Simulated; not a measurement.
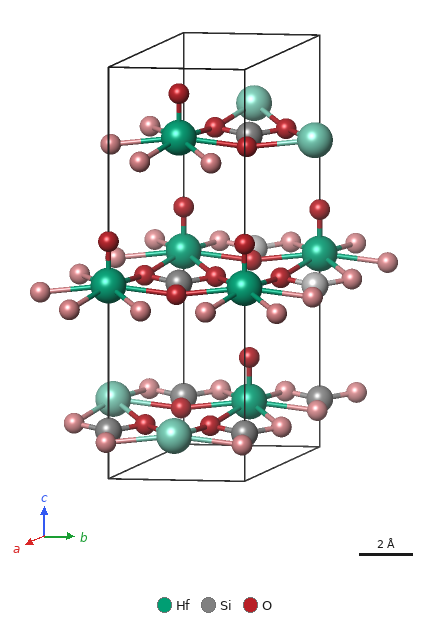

Fig. 1: The structure as given in the input (ball-and-stick view of the cell 3 times as large as that of the calculation, set on its symmetry axes, seen at an oblique angle; neighbours outside the cell are drawn fainter).

# HfSiO4: single-point calculation

System: HfSiO4 (6 atoms in the cell).
Method: DFT, PBE, plane waves, PAW, no spin polarisation.

The structure was made by a generator, so it may or may not be a known phase.

### Input file
```yaml
crystal:
  lattice:
    - [2.5733582003, 1.4857290497, 5.4371460958]
    - [-2.5733582003, 1.4857290497, 5.4371460958]
    - [0.0, -2.9714580994, 5.4371460958]
  atoms:
    - { symbol: Hf, position: [0.5306097628, 0.5306097628, 0.5306097628] }
    - { symbol: Si, position: [0.8838453694, 0.8838453694, 0.8838453694] }
    - { symbol: O, position: [0.0558488779, 0.5330384218, 0.0558488779] }
    - { symbol: O, position: [0.5330384218, 0.0558488779, 0.0558488779] }
    - { symbol: O, position: [0.0558488779, 0.0558488779, 0.5330384218] }
    - { symbol: O, position: [0.4236944399, 0.4236944399, 0.4236944399] }
  symmetry: { detect: false }
basis:
  ecutwfc: 420
kpoints:
  mp_grid: { grid: [6, 6, 6] }
hamiltonian:
  xc: pbe
scf:
  occupations: { method: gaussian, width: 0.02 }
output:
  forces: true
  eigenvalues: true
  stress: true
```

Hardware: 1 thread of Intel Xeon @ 2.70GHz, 189 GiB of memory available, shared host.

Launch command:
```bash
dft run input.yaml --threads 1 --pin off --max-ram 2560MiB --backend cpu --events-out ev --progress --plain --runs-dir out
```

### Log
```
Engine: dft, x86_64-unknown-linux-gnu
Pseudopotentials: kind: paw
Pseudopotential: Hf, paw, valence charge 26, recommended cutoff 420 eV (normal), Hf.paw
Pseudopotential: Si, paw, valence charge 4, recommended cutoff 420 eV (normal), Si.paw
Pseudopotential: O, paw, valence charge 6, recommended cutoff 420 eV (normal), O.paw
Functional definition: PBE
  parameter kappa = 0.804
  parameter beta = 0.06672455060314922
  exchange = pbe_x(kappa = kappa, mu = beta*pi^2/3)
  correlation = pbe_c(beta = beta)
Crystal: 6 atoms, lattice volume = 124.727 Å³
Basis set: ecut = 420 eV, 2437 PW (Γ), exchange–correlation on 90×90×90 points (8 copies of the dense FFT grid, shifted against one another)
Bands: 33, of which v1, the nominal top of the filled ones, is band 27 counted from 1 (26 counted from 0)
Symmetry: 1 space group operations
k-points: 112 of 216 (time reversal used)
Non-local potential: Hf, projectors of the file, l = 0: 3, l = 1: 2, l = 2: 2, l = 3: 3
Non-local potential: Si, projectors of the file, l = 0: 2, l = 1: 2, l = 2: 2
Non-local potential: O, projectors of the file, l = 0: 2, l = 1: 2, l = 2: 1
PAW form: soft (Blöchl's): semilocal exchange-correlation on the pseudo side does not see the compensation charge
PAW one-centre angular grid: Hf, 590 points (default); XC on 64 Gauss nodes
PAW one-centre angular grid: Si, 110 points (default); XC on 64 Gauss nodes
PAW one-centre angular grid: O, 110 points (default); XC on 64 Gauss nodes
Initial density: superposition of atomic densities (neutral atoms: chi_scale 0, normalization atom), corrected by the library's trained network
Initial wavefunctions: pseudopotential atomic-orbital guess
Functional: x = pbe(κ = 0.804, μ = 0.2195149727645171), c = pbe(β = 0.06672455060314922)
SCF iter   1: F=—  HF=-18628.768500 eV  |F-HF|=—  |Δ(HF+E_count)|=         —  Δρ=9.53e-3  dr2=1.36e-1  ethr=1.77e-3  ⟨swp⟩=6.5  Hψ=17391  notcnv=0
preconditioner: auto → Resta (q_TF=auto, 2.373 Å⁻¹)  ε∞=3.4  [insulator: Δε(μ)=3.281 eV  Ē_g=15.349 eV  σ=0.020 eV  W_gap=1.00  n_scr=22 (ndim 8)  ℏωp=24.0 eV  f_vac=0.361  D(μ)=0.00/eV (n_scr^D=0)  ε∞_Penn≈3.4]
SCF iter   2: F=—  HF=-18628.753732 eV  |F-HF|=—  |Δ(HF+E_count)|=   1.48e-2  Δρ=7.15e-3  dr2=4.30e-2  ethr=2.52e-4  ⟨swp⟩=2.9  Hψ=7564  notcnv=0  defer=121
SCF iter   3: F=—  HF=-18628.747429 eV  |F-HF|=—  |Δ(HF+E_count)|=   6.30e-3  Δρ=2.54e-3  dr2=7.64e-3  ethr=7.96e-5  ⟨swp⟩=2.1  Hψ=6375  notcnv=0  defer=9
automatic band count: iteration 3 solves 32 bands in place of 33: the levels show a gap, and the empty bands left out lie too high to hold charge; the band table lists the bands solved (type scf.n_extra_bands for more)
SCF iter   4: F=—  HF=-18628.747505 eV  |F-HF|=—  |Δ(HF+E_count)|=   7.60e-5  Δρ=6.22e-4  dr2=5.98e-4  ethr=1.42e-5  ⟨swp⟩=3.1  Hψ=6708  notcnv=0  defer=9
SCF iter   5: F=—  HF=-18628.747574 eV  |F-HF|=—  |Δ(HF+E_count)|=   6.85e-5  Δρ=2.81e-4  dr2=9.43e-5  ethr=1.11e-6  ⟨swp⟩=2.0  Hψ=7055  notcnv=0  defer=9
SCF iter   6: F=—  HF=-18628.747551 eV  |F-HF|=—  |Δ(HF+E_count)|=   2.30e-5  Δρ=9.23e-5  dr2=1.25e-5  ethr=1.75e-7  ⟨swp⟩=2.2  Hψ=6230  notcnv=0  defer=9
SCF iter   7: F=—  HF=-18628.747565 eV  |F-HF|=—  |Δ(HF+E_count)|=   1.47e-5  Δρ=4.13e-5  dr2=2.13e-6  ethr=2.31e-8  ⟨swp⟩=2.0  Hψ=4876  notcnv=0  defer=12
SCF iter   8: F=—  HF=-18628.747566 eV  |F-HF|=—  |Δ(HF+E_count)|=   7.02e-7  Δρ=1.66e-5  dr2=3.04e-7  ethr=3.94e-9  ⟨swp⟩=2.0  Hψ=6130  notcnv=0  defer=10
SCF iter   9: F=-18628.747566 eV  HF=-18628.747566 eV  |F-HF|=2.37e-8  |Δ(HF+E_count)|=   1.39e-7  Δρ=3.44e-6  dr2=2.46e-8  ethr=1.85e-10  ⟨swp⟩=6.6  Hψ=15019  notcnv=0
SCF 1 converged in 9 iterations: F = -18628.747566 eV  dr2 = 2.46e-8
  greatest PAW one-centre occupation: 0.999 electrons in one spin orbital (limit 2), on the Hf atom at site 0 (counted from 0), in its partial waves of l = 3
SCF converged after 9 iterations
Free energy (F): -18628.747566 eV
Harris-Foulkes:  -18628.747566 eV  (|F-HF|=2.37e-8)
Internal energy: -18628.747566 eV  (E = F + TS)
E sigma→0 (E₀):  -18628.747566 eV
Fermi energy:    3.314396 eV
--- Per-component energies (eV) ---
  E_band       = -533.179322
  E_kinetic    = 1162.036196
  E_local      = -11285.607450  (includes V_loc(G=0)·N_el)
  E_nonlocal   = -1025.411717
  E_hartree    = 5009.502115
  E_xc         = -648.360534
  E_vxc        = -686.454952  (∫ρ·V_xc dr)
  E_paw        = -8070.295743  (= ΣΔE_a)
  E_vpaw       = 1283.244024  (= ΣTr[D̂ρ^β])
  E_aug_tail   = 0.009668  (compensation charges beyond the density's cutoff)
  E_ewald      = -3770.620102
  E_smearing   = -0.000000  (= −TS)
  E_closure    = -0.000000  (closes the sum)
  Σ components = -18628.747566   (vs F -18628.747566, Δ=0.00e0)
--- Forces (eV/Å), atoms counted from 1 ---
  atom   1  Hf    -0.00000011    -0.00000013    -0.00512405
  atom   2  Si    -0.00000012     0.00000777    -0.00037211
  atom   3  O      0.00020262    -0.00011774     0.00014156
  atom   4  O     -0.00020249    -0.00011765     0.00014154
  atom   5  O     -0.00000002     0.00022817     0.00014197
  atom   6  O      0.00000000    -0.00000001     0.00502396
  max |Σ_I F_I| component: 4.71e-5 eV/Å
--- Stress (GPa, compression-positive) ---
        0.012591      -0.000000      -0.000000
       -0.000000       0.012579       0.000000
       -0.000000       0.000001       0.035255
  P = ⅓ Tr σ = 0.0201 GPa (0.201 kbar)
--- Band table (eV; the first three rows and the last of 112) ---
  k-point 0: bands = ["-59.0540", "-28.0113", "-27.7441", "-27.7441", "-16.5281", "-14.9303", "-14.9303", "-12.8314", "-9.0629", "-9.0606", "-8.9685", "-8.9685", "-8.9369", "-8.9369", "-8.8187", "-3.7370", "-1.8424", "-1.8424", "-1.1337", "0.9027", "0.9027", "0.9190", "0.9190", "0.9608", "1.2101", "1.2101", "1.6231", "5.0055", "6.0021", "6.0021", "7.6459", "7.6459"]
  k-point 1: bands = ["-59.0540", "-28.0112", "-27.7469", "-27.7449", "-16.4559", "-15.0054", "-14.9209", "-12.8312", "-9.0604", "-9.0600", "-8.9686", "-8.9686", "-8.9365", "-8.9360", "-8.8184", "-3.5341", "-2.0068", "-1.7337", "-1.0972", "0.6106", "0.6623", "0.7686", "0.9506", "0.9709", "1.1304", "1.2075", "1.3442", "5.3805", "6.1843", "6.5038", "7.6127", "7.7176"]
  k-point 2: bands = ["-59.0540", "-28.0111", "-27.7525", "-27.7464", "-16.2848", "-15.1814", "-14.9020", "-12.8308", "-9.0587", "-9.0554", "-8.9689", "-8.9688", "-8.9354", "-8.9340", "-8.8179", "-3.1375", "-2.0977", "-1.4279", "-1.0273", "-0.2783", "0.2655", "0.4080", "0.4855", "0.9286", "1.1577", "1.2364", "1.3878", "5.9683", "6.7152", "7.4045", "7.7220", "7.8753"]
  k-point 111: bands = ["-59.0540", "-28.0115", "-27.7441", "-27.7441", "-16.5265", "-14.9305", "-14.9305", "-12.8276", "-9.0629", "-9.0606", "-8.9685", "-8.9685", "-8.9370", "-8.9370", "-8.8185", "-3.7392", "-1.8447", "-1.8447", "-1.2449", "0.8365", "0.8365", "0.9024", "1.0052", "1.0052", "1.2270", "1.2270", "1.6231", "5.5935", "5.9938", "5.9938", "7.5271", "7.5271"]
```

### Key numbers

| quantity | value |
| --- | --- |
| outcome | converged |
| space group (tolerance 0.01 Å) | R3m (160) |
| electrons treated | 54 |
| free energy | −18628.7476 eV |
| Fermi energy | 3.314 eV |
| gap on the k-point mesh | 3.38 eV |
| pressure | 0.02 GPa |
| largest force (length of the vector) | 0.005 eV/Å |
| wall time | 51 s |
| peak memory | 0.63 GiB |

### Notes

Settings chosen away from the usual ones: crystal.symmetry set to {"detect": false}. Spin–orbit coupling is left out, which matters for Hf.
